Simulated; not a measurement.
# Single-point calculation, with input and output: Si

Si (2 atoms in the cell), computed with DFT PBE, scalar-relativistic, plane waves, PAW, no spin polarisation.

The structure was made by a generator, so it may or may not be a known phase. Figures and captions count atoms from 1; the log counts them from 0 in places.

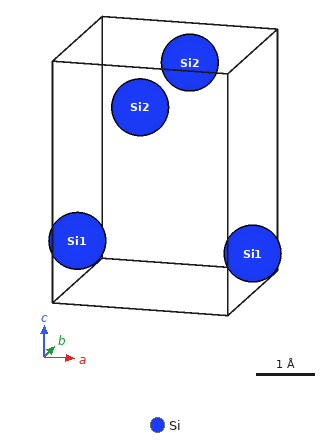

The structure as given in the input (ball-and-stick view of the cell of the calculation, seen slightly off an axis; atoms are numbered from 1 in the order of the input). Near neighbours in the crystal (not all of them lie inside the picture): Si has 4 Si at 2.67 Å.

Key numbers

| quantity | value |
| --- | --- |
| outcome | converged |
| space group (tolerance 0.01 Å) | P4/nmm (129) |
| electrons treated | 8 |
| free energy | −1269.7017 eV |
| Fermi energy | 5.321 eV |
| gap on the k-point mesh | none (metallic) |
| pressure | −9.70 GPa |
| largest force (length of the vector) | 0.134 eV/Å |
| hardware | 1 thread of Arm Neoverse V2, 24 GiB of memory available, shared host |
| wall time | 0.66 s |
| peak memory | 0.26 GiB |

Remarks

The cell is under a tension of 9.7 GPa at this level, so it is not at its equilibrium volume.

Input file
```yaml
crystal:
  lattice:
    - [3.18026502, 0.0, 0.0]
    - [0.0, 3.18026502, 0.0]
    - [0.0, 0.0, 4.36553355]
  atoms:
    - { symbol: Si, position: [0.0, 0.5, 0.16448753] }
    - { symbol: Si, position: [0.5, 0.0, 0.83551247] }
basis:
  ecutwfc: 420
kpoints:
  mp_grid: { grid: [6, 6, 4] }
hamiltonian:
  xc: pbe
scf:
  occupations: { method: gaussian, width: 0.1 }
  lower_state_search: "off"
output:
  forces: true
  stress: true
  eigenvalues: true
```

Launched with:
```bash
dft run input.yaml --threads 1 --pin off --max-ram 2560MiB --backend cpu --events-out ev --progress --plain --runs-dir out
```

The program's output
```
Engine: dft, aarch64-unknown-linux-gnu
Pseudopotentials: kind: paw
Pseudopotential: Si, paw, valence charge 4, recommended cutoff 420 eV (normal), Si.paw
Functional definition: PBE
  parameter kappa = 0.804
  parameter beta = 0.06672455060314922
  exchange = pbe_x(kappa = kappa, mu = beta*pi^2/3)
  correlation = pbe_c(beta = beta)
Crystal: 2 atoms, lattice volume = 44.153 Å³
Basis set: ecut = 420 eV, 871 PW (Γ), exchange–correlation on 48×48×60 points (8 copies of the dense FFT grid, shifted against one another)
Bands: 8, of which v1, the nominal top of the filled ones, is band 4 counted from 1 (3 counted from 0)
Symmetry: 16 space group operations
Space group: P4/nmm (ITA 129), of the structure as read, at distance tolerance 3.5e-5 Å
k-points: 30 of 144
Non-local potential: Si, projectors of the file, l = 0: 2, l = 1: 2, l = 2: 2
PAW form: soft (Blöchl's): semilocal exchange-correlation on the pseudo side does not see the compensation charge
PAW one-centre angular grid: Si, 110 points (default); XC on 64 Gauss nodes
Initial density: superposition of atomic densities (neutral atoms: chi_scale 0, normalization atom), corrected by the library's trained network
Initial wavefunctions: pseudopotential atomic-orbital guess
Functional: x = pbe(κ = 0.804, μ = 0.2195149727645171), c = pbe(β = 0.06672455060314922)
SCF iter   1: F=—  HF=-1269.701738 eV  |F-HF|=—  |Δ(HF+E_count)|=         —  Δρ=2.35e-3  dr2=3.42e-3  ethr=1.77e-3  ⟨swp⟩=5.4  Hψ=1961  notcnv=0
preconditioner: auto → none  [metal: Δε(μ)=0.139 eV  Ē_g=8.039 eV  σ=0.100 eV  W_gap=0.49  n_scr=6 (ndim 8)  ℏωp=15.8 eV  f_vac=0.000  D(μ)=1.68/eV (n_scr^D=14)  sad-step TF]
SCF iter   2: F=—  HF=-1269.701722 eV  |F-HF|=—  |Δ(HF+E_count)|=   1.60e-5  Δρ=1.44e-3  dr2=1.33e-3  ethr=4.28e-5  ⟨swp⟩=1.1  Hψ=486  notcnv=0
SCF iter   3: F=—  HF=-1269.701654 eV  |F-HF|=—  |Δ(HF+E_count)|=   6.80e-5  Δρ=2.07e-4  dr2=2.76e-5  ethr=1.66e-5  ⟨swp⟩=2.2  Hψ=323  notcnv=0
SCF iter   4: F=—  HF=-1269.701677 eV  |F-HF|=—  |Δ(HF+E_count)|=   2.31e-5  Δρ=1.04e-4  dr2=1.35e-5  ethr=3.45e-7  ⟨swp⟩=2.1  Hψ=332  notcnv=0
SCF iter   5: F=—  HF=-1269.701674 eV  |F-HF|=—  |Δ(HF+E_count)|=   3.41e-6  Δρ=5.03e-5  dr2=2.68e-6  ethr=1.69e-7  ⟨swp⟩=1.1  Hψ=239  notcnv=0
SCF iter   6: F=—  HF=-1269.701673 eV  |F-HF|=—  |Δ(HF+E_count)|=   7.48e-7  Δρ=1.23e-5  dr2=1.66e-7  ethr=3.36e-8  ⟨swp⟩=1.9  Hψ=303  notcnv=0
SCF iter   7: F=-1269.701673 eV  HF=-1269.701673 eV  |F-HF|=1.29e-9  |Δ(HF+E_count)|=   4.80e-8  Δρ=1.29e-6  dr2=1.74e-9  ethr=1.25e-9  ⟨swp⟩=4.7  Hψ=871  notcnv=0
SCF 1 converged in 7 iterations: F = -1269.701673 eV  dr2 = 1.74e-9
  greatest PAW one-centre occupation: 0.701 electrons in one spin orbital (limit 2), on the Si atom at site 1 (counted from 0), in its partial waves of l = 0
SCF converged after 7 iterations
Free energy (F): -1269.701673 eV
Harris-Foulkes:  -1269.701673 eV  (|F-HF|=1.29e-9)
Internal energy: -1269.692992 eV  (E = F + TS)
E sigma→0 (E₀):  -1269.697333 eV
Entropy (-TS):   -0.008681 eV (-4.341 meV/atom)
Fermi energy:    5.321284 eV
--- Per-component energies (eV) ---
  E_band       = 6.950957
  E_kinetic    = 72.534750
  E_local      = -47.914511  (includes V_loc(G=0)·N_el)
  E_nonlocal   = 50.973050
  E_hartree    = 12.042850
  E_xc         = -107.545114
  E_vxc        = -89.545847  (∫ρ·V_xc dr)
  E_paw        = -1023.651713  (= ΣΔE_a)
  E_vpaw       = -3.182050  (= ΣTr[D̂ρ^β])
  E_aug_tail   = 0.000015  (compensation charges beyond the density's cutoff)
  E_ewald      = -226.132319
  E_smearing   = -0.008681  (= −TS)
  E_closure    = 0.000000  (closes the sum)
  Σ components = -1269.701673   (vs F -1269.701673, Δ=0.00e0)
--- Forces (eV/Å), atoms counted from 1 ---
  atom   1  Si     0.00000000     0.00000000    -0.13388214
  atom   2  Si     0.00000000     0.00000000     0.13388214
  max |Σ_I F_I| component: 0.00e0 eV/Å
--- Stress (GPa, compression-positive) ---
       -9.981882       0.000000       0.000000
        0.000000      -9.981882       0.000000
        0.000000       0.000000      -9.147534
  P = ⅓ Tr σ = -9.7038 GPa (-97.038 kbar)
--- Band table (eV; the first three rows and the last of 30) ---
  k-point 0: bands = ["-6.1497", "1.5637", "3.3801", "6.5749", "6.5749", "9.3020", "9.7130", "13.2051"]
  k-point 1: bands = ["-5.9087", "-0.3695", "6.0036", "6.7450", "6.7450", "9.5494", "9.9483", "12.1606"]
  k-point 2: bands = ["-5.6049", "-1.4812", "6.9449", "6.9449", "8.3567", "9.4822", "10.2408", "11.3799"]
  k-point 29: bands = ["0.7649", "0.7649", "1.6271", "1.6271", "5.5432", "5.5432", "6.0961", "6.0961"]
```

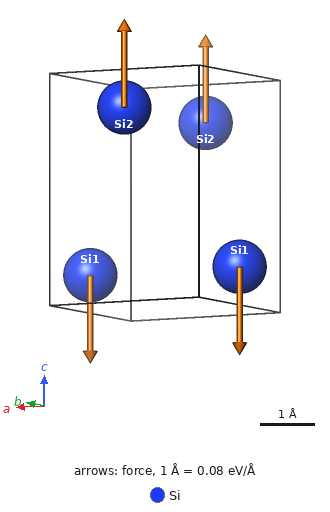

Forces on the atoms as orange arrows (ball-and-stick view of the cell of the calculation, seen at an oblique angle; atoms are numbered from 1 in the order of the input). The largest act on Si1, Si2 (0.13 eV/Å). The geometry is not a stationary point of this energy.
